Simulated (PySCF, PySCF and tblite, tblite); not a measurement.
# C8H14: conformers and averaged spectra

Aim: find the conformers of C8H14 (`C=CC1CCCCC1`), weigh them, and average their properties.

Computed with tblite 0.8.0 (tight binding) and PySCF 2.14.0 (DFT, with response routines of our own); each step states its level. Atoms count from 0 throughout.

## 1. The starting structure

22 atoms, charge 0, multiplicity 1; geometry from: MMFF94s geometry.

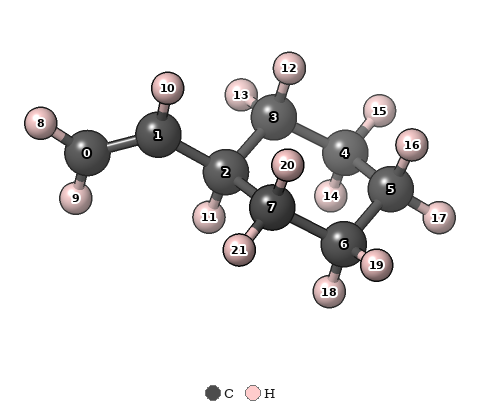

The starting geometry (carbon dark grey, hydrogen pink), atoms numbered.

## 2. GFN2-xTB relaxation, conformer 1

What the job is given:

```
{"job": {"xc": "GFN2-xTB", "basis": "xTB", "kind": "relax"}, "charge": 0, "multiplicity": 1}
C      3.245000    -0.204900    -0.419100
C      2.143400     0.228300     0.226400
C      0.742600    -0.104700    -0.172100
C      0.019900    -0.881400     0.925700
C     -1.436000    -1.179400     0.579400
C     -2.198800     0.099800     0.225900
C     -1.490500     0.896300    -0.873100
C     -0.029500     1.190600    -0.505600
H      4.235900     0.061400    -0.072800
H      3.159000    -0.823200    -1.301800
H      2.275600     0.841900     1.120100
H      0.748800    -0.731600    -1.075900
H      0.045200    -0.325000     1.887000
H      0.545400    -1.838100     1.114200
H     -1.471900    -1.854900    -0.281500
H     -1.931200    -1.684700     1.420300
H     -2.283100     0.726600     1.130300
H     -3.213100    -0.154900    -0.090700
H     -1.528800     0.331100    -1.802800
H     -2.019100     1.836600    -1.036100
H     -0.012900     1.882000     0.348700
H      0.443800     1.707600    -1.347100
```

Launch:

```console
$ OMP_NUM_THREADS=1 python ens_run.py task.json out
```

This one command runs the whole study; its stages follow in the order run.

Log:

```text
step      E/eV     max force
  0    -660.04571    1.625
  1    -660.07626    1.413
  2    -660.09402    0.183
  3    -660.09781    0.196
  4    -660.10347    0.129
  5    -660.10514    0.120
  6    -660.10797    0.132
  7    -660.10982    0.127
  8    -660.11174    0.099
  9    -660.11304    0.092
 10    -660.11425    0.084
 11    -660.11537    0.079
 12    -660.11638    0.075
 13    -660.11705    0.049
 14    -660.11748    0.047
 15    -660.11782    0.042
 16    -660.11816    0.054
 17    -660.11848    0.048
 18    -660.11877    0.038
 19    -660.11877    0.038
 20    -660.11891    0.031
 21    -660.11919    0.054
 22    -660.11925    0.038
 23    -660.11934    0.040
 24    -660.11954    0.026
 25    -660.11960    0.018
 26    -660.11971    0.020
 27    -660.11977    0.022
 28    -660.11983    0.016
 29    -660.11987    0.017
 30    -660.11992    0.016
 31    -660.11996    0.015
 32    -660.11999    0.011
 33    -660.12001    0.010
 34    -660.12004    0.014
 35    -660.12007    0.014
 36    -660.12010    0.012
 37    -660.12013    0.011
 38    -660.12015    0.009
 39    -660.12016    0.008
 40    -660.12017    0.005
 41    -660.12017    0.004
```

Relaxing gained 0.074 eV and moved the atoms by 0.05 Å on average (rms).

**GFN2-xTB relaxation, conformer 2**

What the job is given:

```
{"job": {"xc": "GFN2-xTB", "basis": "xTB", "kind": "relax"}, "charge": 0, "multiplicity": 1}
C     -0.975900    -1.993100     2.158000
C     -0.568300    -0.719000     2.036200
C     -0.390900     0.084200     0.781200
C      1.063500     0.547900     0.630900
C      1.275400     1.413500    -0.587400
C      0.788000     0.726200    -1.869000
C     -0.657800     0.280400    -1.744300
C     -0.861500    -0.603600    -0.508900
H     -1.057700    -2.461600     3.137100
H     -1.264200    -2.596400     1.306600
H     -0.317100    -0.196700     2.964700
H     -1.023000     0.983700     0.909000
H      1.717000    -0.335400     0.586500
H      1.377900     1.101800     1.526800
H      0.735600     2.371300    -0.463700
H      2.336900     1.664000    -0.679400
H      1.429300    -0.139500    -2.071800
H      0.894500     1.403700    -2.717600
H     -1.310800     1.160000    -1.666100
H     -0.948800    -0.267900    -2.637000
H     -0.320400    -1.540300    -0.654700
H     -1.932100    -0.863900    -0.438000
```

Log:

```text
step      E/eV     max force
  0    -660.00345    1.372
  1    -660.03346    1.006
  2    -660.04517    0.200
  3    -660.04918    0.203
  4    -660.05471    0.188
  5    -660.05793    0.203
  6    -660.06219    0.131
  7    -660.06456    0.087
  8    -660.06627    0.091
  9    -660.06758    0.092
 10    -660.06901    0.090
 11    -660.07046    0.098
 12    -660.07187    0.077
 13    -660.07306    0.071
 14    -660.07396    0.055
 15    -660.07456    0.053
 16    -660.07497    0.041
 17    -660.07532    0.049
 18    -660.07565    0.037
 19    -660.07565    0.037
 20    -660.07578    0.023
 21    -660.07592    0.039
 22    -660.07597    0.023
 23    -660.07604    0.038
 24    -660.07615    0.037
 25    -660.07620    0.016
 26    -660.07624    0.018
 27    -660.07628    0.027
 28    -660.07632    0.025
 29    -660.07636    0.012
 30    -660.07640    0.016
 31    -660.07644    0.024
 32    -660.07647    0.023
 33    -660.07649    0.012
 34    -660.07651    0.010
 35    -660.07653    0.017
 36    -660.07654    0.016
 37    -660.07656    0.009
 38    -660.07657    0.006
 39    -660.07657    0.009
 40    -660.07658    0.008
 41    -660.07658    0.004
 42    -660.07658    0.003
```

Relaxing gained 0.073 eV and moved the atoms by 0.05 Å on average (rms).

## 3. GFN2-xTB relaxation, conformer 3

What the job is given:

```
{"job": {"xc": "GFN2-xTB", "basis": "xTB", "kind": "relax"}, "charge": 0, "multiplicity": 1}
C      2.918600     0.235900     1.009900
C      1.589400     0.350900     0.773800
C      0.849600    -0.498300    -0.219800
C     -0.232700    -1.353000     0.450600
C     -1.451500    -0.563700     0.930600
C     -2.049900     0.267300    -0.212700
C     -1.000000     1.172900    -0.864200
C      0.225000     0.380000    -1.324200
H      3.404300     0.866300     1.747800
H      3.522900    -0.475800     0.478100
H      1.027300     1.079200     1.353000
H      1.551000    -1.179600    -0.703300
H      0.192100    -1.899300     1.322200
H     -0.564500    -2.125900    -0.256100
H     -2.214400    -1.241400     1.311600
H     -1.175300     0.097700     1.766700
H     -2.870100     0.880500     0.176400
H     -2.469900    -0.408000    -0.967900
H     -1.448800     1.691200    -1.710400
H     -0.687200     1.947900    -0.144400
H      0.963600     1.070100    -1.736500
H     -0.090100    -0.275500    -2.154100
```

Log:

```text
step      E/eV     max force
  0    -659.96756    1.960
  1    -660.00308    1.705
  2    -660.02751    0.181
  3    -660.03178    0.177
  4    -660.03827    0.135
  5    -660.04002    0.130
  6    -660.04278    0.104
  7    -660.04402    0.082
  8    -660.04534    0.099
  9    -660.04620    0.098
 10    -660.04718    0.073
 11    -660.04839    0.085
 12    -660.04989    0.102
 13    -660.05113    0.083
 14    -660.05188    0.061
 15    -660.05240    0.056
 16    -660.05293    0.054
 17    -660.05342    0.050
 18    -660.05374    0.032
 19    -660.05374    0.032
 20    -660.05386    0.028
 21    -660.05409    0.028
 22    -660.05414    0.032
 23    -660.05424    0.029
 24    -660.05437    0.023
 25    -660.05445    0.024
 26    -660.05453    0.018
 27    -660.05459    0.015
 28    -660.05463    0.014
 29    -660.05468    0.017
 30    -660.05473    0.019
 31    -660.05477    0.014
 32    -660.05480    0.011
 33    -660.05482    0.013
 34    -660.05484    0.014
 35    -660.05486    0.010
 36    -660.05487    0.008
 37    -660.05489    0.007
 38    -660.05490    0.008
 39    -660.05491    0.008
 40    -660.05492    0.006
 41    -660.05493    0.006
 42    -660.05494    0.008
 43    -660.05495    0.009
 44    -660.05496    0.007
 45    -660.05496    0.006
 46    -660.05497    0.007
 47    -660.05497    0.007
 48    -660.05498    0.005
 49    -660.05498    0.004
```

The energy fell by 0.087 eV, and the atoms moved 0.05 Å (root mean square).

**GFN2-xTB relaxation, conformer 4**

What the job is given:

```
{"job": {"xc": "GFN2-xTB", "basis": "xTB", "kind": "relax"}, "charge": 0, "multiplicity": 1}
C      1.429300    -1.583900     1.572500
C      1.612700    -1.008000     0.366900
C      0.606900    -0.746700    -0.710800
C     -0.874300    -1.047600    -0.386300
C     -1.517800    -0.031000     0.565200
C     -1.359100     1.394300     0.034700
C      0.105800     1.726900    -0.262800
C      0.725600     0.712100    -1.216200
H      2.258100    -1.727300     2.257700
H      0.445100    -1.926100     1.913900
H      2.637200    -0.726700     0.127800
H      0.880700    -1.404400    -1.544600
H     -0.979100    -2.059800     0.055700
H     -1.441100    -1.067700    -1.318400
H     -2.586500    -0.248400     0.670500
H     -1.080400    -0.098600     1.571100
H     -1.750100     2.107500     0.775500
H     -1.949200     1.512500    -0.876800
H      0.171000     2.729800    -0.690200
H      0.681200     1.749000     0.682900
H      1.765700     0.974200    -1.401100
H      0.208000     0.789400    -2.188100
```

Log:

```text
step      E/eV     max force
  0    -659.93139    1.855
  1    -659.96833    1.327
  2    -659.98667    0.247
  3    -659.99266    0.252
  4    -660.00131    0.222
  5    -660.00525    0.186
  6    -660.00930    0.133
  7    -660.01135    0.124
  8    -660.01303    0.085
  9    -660.01426    0.089
 10    -660.01576    0.106
 11    -660.01788    0.153
 12    -660.02101    0.168
 13    -660.02443    0.163
 14    -660.02688    0.108
 15    -660.02817    0.083
 16    -660.02916    0.090
 17    -660.03033    0.106
 18    -660.03145    0.108
 19    -660.03224    0.061
 20    -660.03273    0.048
 21    -660.03315    0.053
 22    -660.03358    0.067
 23    -660.03396    0.049
 24    -660.03425    0.041
 25    -660.03449    0.039
 26    -660.03449    0.039
 27    -660.03460    0.030
 28    -660.03481    0.028
 29    -660.03489    0.026
 30    -660.03507    0.028
 31    -660.03519    0.043
 32    -660.03535    0.034
 33    -660.03556    0.035
 34    -660.03582    0.038
 35    -660.03608    0.038
 36    -660.03640    0.039
 37    -660.03677    0.052
 38    -660.03716    0.047
 39    -660.03754    0.043
 40    -660.03794    0.048
 41    -660.03835    0.051
 42    -660.03876    0.056
 43    -660.03907    0.033
 44    -660.03930    0.028
 45    -660.03950    0.037
 46    -660.03974    0.048
 47    -660.04002    0.047
 48    -660.04025    0.026
 49    -660.04041    0.026
 50    -660.04055    0.032
 51    -660.04072    0.037
 52    -660.04093    0.036
 53    -660.04112    0.024
 54    -660.04124    0.022
 55    -660.04131    0.017
 56    -660.04138    0.017
 57    -660.04145    0.020
 58    -660.04152    0.021
 59    -660.04159    0.020
 60    -660.04167    0.019
 61    -660.04175    0.019
 62    -660.04183    0.017
 63    -660.04189    0.015
 64    -660.04193    0.015
 65    -660.04196    0.015
 66    -660.04200    0.018
 67    -660.04203    0.013
 68    -660.04206    0.012
 69    -660.04209    0.011
 70    -660.04212    0.014
 71    -660.04215    0.014
 72    -660.04217    0.011
 73    -660.04220    0.009
 74    -660.04222    0.011
 75    -660.04225    0.013
 76    -660.04228    0.012
 77    -660.04231    0.012
 78    -660.04233    0.010
 79    -660.04235    0.010
 80    -660.04237    0.009
 81    -660.04239    0.011
 82    -660.04242    0.015
 83    -660.04245    0.014
 84    -660.04248    0.010
 85    -660.04250    0.008
 86    -660.04251    0.007
 87    -660.04253    0.007
 88    -660.04254    0.007
 89    -660.04254    0.005
 90    -660.04255    0.007
 91    -660.04256    0.007
 92    -660.04256    0.005
 93    -660.04257    0.005
 94    -660.04257    0.005
 95    -660.04258    0.006
 96    -660.04258    0.006
 97    -660.04259    0.004
 98    -660.04259    0.003
```

Relaxing gained 0.111 eV and moved the atoms by 0.14 Å on average (rms).

## 4. DFT optimisation, start 1: PBE0-D3(BJ)/def2-SVP

What the job is given:

```
{"job": {"kind": "geom", "xc": "PBE0", "basis": "def2-SVP", "d3": "d3bj", "grid": 1, "maxiter": 40}, "charge": 0, "multiplicity": 1}
C      3.213662    -0.204946    -0.418823
C      2.136912     0.212122     0.219749
C      0.728868    -0.104118    -0.179917
C      0.015228    -0.868616     0.941337
C     -1.428240    -1.175965     0.555641
C     -2.184168     0.111784     0.244114
C     -1.484076     0.877834    -0.873813
C     -0.040695     1.185698    -0.488254
H      4.208189     0.049071    -0.092294
H      3.146960    -0.822013    -1.300338
H      2.234260     0.831126     1.103056
H      0.742646    -0.729528    -1.079017
H      0.027025    -0.264232     1.851659
H      0.552995    -1.796581     1.148770
H     -1.438655    -1.823348    -0.324441
H     -1.921637    -1.711427     1.369748
H     -2.222827     0.734854     1.140799
H     -3.210914    -0.119209    -0.047456
H     -1.495574     0.276882    -1.786206
H     -2.017366     1.808391    -1.080191
H     -0.030125     1.829751     0.394456
H      0.457122     1.721856    -1.299427
```

Log:

```text
step      E/eV     max force
  0     -8508.52137   0.8306
  1     -8508.58501   0.1988
  2     -8508.58685   0.0066
```

Wall time 91 s (1 thread of Intel Xeon Platinum 8259CL at 2.50GHz, shared host); peak memory 0.8 GiB.

Relaxing gained 0.065 eV and moved the atoms by 0.03 Å on average (rms).

## 5. DFT optimisation, start 2: PBE0-D3(BJ)/def2-SVP

What the job is given:

```
{"job": {"kind": "geom", "xc": "PBE0", "basis": "def2-SVP", "d3": "d3bj", "grid": 1, "maxiter": 40}, "charge": 0, "multiplicity": 1}
C     -0.979274    -1.957838     2.123463
C     -0.570994    -0.706526     2.027808
C     -0.404070     0.100364     0.773254
C      1.063986     0.528458     0.634345
C      1.257550     1.422430    -0.586372
C      0.795340     0.707839    -1.852029
C     -0.663412     0.283262    -1.716695
C     -0.848127    -0.618532    -0.499349
H     -1.056300    -2.450301     3.078525
H     -1.259427    -2.547987     1.268317
H     -0.302113    -0.167956     2.929520
H     -1.008680     1.010955     0.884956
H      1.684394    -0.365554     0.535394
H      1.381699     1.057675     1.535635
H      0.679650     2.341129    -0.458232
H      2.310184     1.699641    -0.677511
H      1.415515    -0.176765    -2.014936
H      0.915094     1.364584    -2.716390
H     -1.291029     1.171611    -1.610346
H     -0.982733    -0.243964    -2.618417
H     -0.250814    -1.523306    -0.630143
H     -1.896849    -0.909835    -0.411648
```

Log:

```text
step      E/eV     max force
  0     -8508.51043   0.8441
  1     -8508.57740   0.1066
  2     -8508.57806   0.1124
  3     -8508.57880   0.0416
  4     -8508.57864   0.0383
  5     -8508.57887   0.0054
```

Run time: 3 min. Hardware: 1 thread of Intel Xeon Platinum 8259CL at 2.50GHz, shared host; peak memory 0.84 GiB.

Relaxing gained 0.068 eV and moved the atoms by 0.04 Å on average (rms).

## 6. DFT optimisation, start 3: PBE0-D3(BJ)/def2-SVP

What the job is given:

```
{"job": {"kind": "geom", "xc": "PBE0", "basis": "def2-SVP", "d3": "d3bj", "grid": 1, "maxiter": 40}, "charge": 0, "multiplicity": 1}
C      2.864863     0.249209     1.012241
C      1.570013     0.343824     0.776157
C      0.838318    -0.497224    -0.225699
C     -0.240077    -1.362009     0.444669
C     -1.428822    -0.539636     0.933278
C     -2.034715     0.259660    -0.215572
C     -0.983221     1.175913    -0.832573
C      0.208053     0.363309    -1.331344
H      3.362464     0.868760     1.739505
H      3.487758    -0.456015     0.485439
H      0.977711     1.062714     1.323989
H      1.568882    -1.168304    -0.693126
H      0.204032    -1.907595     1.280525
H     -0.595327    -2.096807    -0.282412
H     -2.180873    -1.208202     1.358887
H     -1.110848     0.141989     1.724043
H     -2.880697     0.849627     0.144021
H     -2.407112    -0.428817    -0.978424
H     -1.417049     1.731319    -1.667460
H     -0.653232     1.904538    -0.090056
H      0.967626     1.030949    -1.744709
H     -0.128160    -0.297818    -2.134287
```

Log:

```text
step      E/eV     max force
  0     -8508.45525   0.7863
  1     -8508.51465   0.1708
  2     -8508.51551   0.0191
```

Run time: 1.7 min. Hardware: 1 thread of Intel Xeon Platinum 8259CL at 2.50GHz, shared host; peak memory 0.81 GiB.

Relaxing gained 0.060 eV and moved the atoms by 0.03 Å on average (rms).

## 7. DFT optimisation, start 4: PBE0-D3(BJ)/def2-SVP

What the job is given:

```
{"job": {"kind": "geom", "xc": "PBE0", "basis": "def2-SVP", "d3": "d3bj", "grid": 1, "maxiter": 40}, "charge": 0, "multiplicity": 1}
C      1.358170    -1.629390     1.535790
C      1.541793    -0.908660     0.445530
C      0.591999    -0.732923    -0.706756
C     -0.871854    -1.039336    -0.377990
C     -1.451018    -0.018462     0.597543
C     -1.326933     1.392302     0.031325
C      0.133010     1.705724    -0.278480
C      0.693906     0.690706    -1.269534
H      2.122101    -1.705344     2.291795
H      0.452141    -2.176707     1.731895
H      2.486549    -0.393908     0.311875
H      0.921401    -1.429638    -1.491894
H     -0.962751    -2.046860     0.030351
H     -1.447545    -1.009915    -1.306776
H     -2.500286    -0.251419     0.792923
H     -0.911757    -0.071842     1.544708
H     -1.721356     2.117091     0.746920
H     -1.917011     1.471306    -0.885398
H      0.220139     2.713528    -0.690867
H      0.714196     1.667380     0.645735
H      1.736159     0.926964    -1.496626
H      0.128536     0.748791    -2.202919
```

Log:

```text
step      E/eV     max force
  0     -8508.45808   0.7492
  1     -8508.52223   0.3025
  2     -8508.52330   0.4620
  3     -8508.52169   0.2230
  4     -8508.52973   0.1511
  5     -8508.53040   0.0454
  6     -8508.53054   0.0158
```

It took 3.8 min on 1 thread of Intel Xeon Platinum 8259CL at 2.50GHz, shared host; peak memory 0.83 GiB.

The energy fell by 0.072 eV, and the atoms moved 0.08 Å (root mean square).

## 8. Shieldings, conformer 1: wB97X-D/pcSseg-1 in chloroform

What the job is given:

```
{"job": {"xc": "wB97X-D", "basis": "pcSseg-1", "solvent": "chloroform", "kind": "nmr", "pop": true}, "charge": 0, "multiplicity": 1}
C      3.239648    -0.203248    -0.421081
C      2.148101     0.212628     0.222162
C      0.735530    -0.096104    -0.167202
C      0.012501    -0.882189     0.934351
C     -1.439312    -1.173392     0.571186
C     -2.199547     0.104152     0.233038
C     -1.494578     0.890150    -0.866760
C     -0.042958     1.182521    -0.503848
H      4.243689     0.061311    -0.078377
H      3.167789    -0.826917    -1.318699
H      2.264464     0.837021     1.119362
H      0.758856    -0.727796    -1.075040
H      0.045553    -0.292730     1.869614
H      0.558240    -1.817555     1.138348
H     -1.464593    -1.852182    -0.300611
H     -1.935606    -1.711339     1.395371
H     -2.270998     0.733562     1.138920
H     -3.234856    -0.130269    -0.063809
H     -1.522632     0.306503    -1.804774
H     -2.030378     1.831160    -1.072693
H     -0.013171     1.856419     0.372756
H      0.463848     1.717679    -1.323061
```

Log:

```text
coarse grid: 17368 points
cycle   1  E = -313.0464339590  dE =  1.161e+00  |g| = 2.782e-01  |ddm| = 4.010e+00
cycle   2  E = -313.0645903409  dE = -1.816e-02  |g| = 1.637e-01  |ddm| = 4.089e-01
cycle   3  E = -313.0711988529  dE = -6.609e-03  |g| = 3.719e-02  |ddm| = 1.520e-01
cycle   4  E = -313.0715633841  dE = -3.645e-04  |g| = 1.108e-02  |ddm| = 4.564e-02
cycle   5  E = -313.0715940876  dE = -3.070e-05  |g| = 1.990e-03  |ddm| = 1.139e-02
cycle   6  E = -313.0715954094  dE = -1.322e-06  |g| = 4.113e-04  |ddm| = 3.105e-03
final grid: 164872 points
cycle   7  E = -313.1283273840  dE = -2.863e-04  |g| = 4.167e-03  |ddm| = 5.858e-02
cycle   8  E = -313.1283324857  dE = -5.102e-06  |g| = 2.078e-03  |ddm| = 1.071e-02
cycle   9  E = -313.1283334147  dE = -9.290e-07  |g| = 7.732e-04  |ddm| = 2.341e-03
cycle  10  E = -313.1283335891  dE = -1.744e-07  |g| = 1.351e-04  |ddm| = 1.295e-03
cycle  11  E = -313.1283335941  dE = -5.005e-09  |g| = 5.987e-05  |ddm| = 2.297e-04
cycle  12  E = -313.1283335951  dE = -1.034e-09  |g| = 1.333e-05  |ddm| = 9.427e-05
cycle  13  E = -313.1283335952  dE = -6.389e-11  |g| = 5.565e-06  |ddm| = 2.631e-05
converged SCF energy = -313.1283335952

GIAO shielding tensors (ppm)
atom      isotropic    diamagn.    paramagn.     s11        s22        s33       span
  0 C       64.063     253.961    -189.898    -49.097     86.606    154.680    203.778
  1 C       27.667     255.642    -227.975   -101.930     39.923    145.006    246.937
  2 C      138.824     246.270    -107.446    126.868    132.493    157.112     30.245
  3 C      150.038     247.676     -97.639    142.975    147.345    159.793     16.818
  4 C      157.420     246.222     -88.803    153.766    158.571    159.922      6.156
  5 C      157.502     246.798     -89.296    153.046    157.762    161.696      8.650
  6 C      157.420     246.228     -88.808    153.773    158.571    159.915      6.142
  7 C      150.013     247.671     -97.658    142.979    147.289    159.772     16.793
  8 H       26.177      27.532      -1.356     23.265     24.842     30.424      7.159
  9 H       25.981      31.276      -5.295     22.423     24.945     30.574      8.151
 10 H       25.441      31.099      -5.658     22.655     24.513     29.154      6.499
 11 H       29.749      34.433      -4.684     26.832     28.436     33.980      7.147
 12 H       30.395      32.095      -1.700     26.789     29.225     35.171      8.382
 13 H       29.967      31.374      -1.406     25.286     28.958     35.659     10.373
 14 H       30.193      30.780      -0.588     26.444     28.192     35.942      9.498
 15 H       29.793      29.097       0.696     24.877     27.590     36.912     12.035
 16 H       30.322      30.143       0.179     26.852     27.947     36.166      9.314
 17 H       29.881      28.463       1.418     25.188     27.468     36.986     11.798
 18 H       30.194      30.782      -0.588     26.446     28.192     35.944      9.498
 19 H       29.794      29.098       0.696     24.879     27.591     36.912     12.033
 20 H       30.394      32.090      -1.696     26.791     29.225     35.165      8.374
 21 H       29.967      31.371      -1.404     25.285     28.958     35.659     10.375
```

It took 74 s on 1 thread of Intel Xeon Platinum 8259CL at 2.50GHz, shared host; peak memory 1.2 GiB.

This run: HOMO -9.16 eV, LUMO 2.27 eV; dipole 0.57 D.

(Continued in part 2 of 4.)
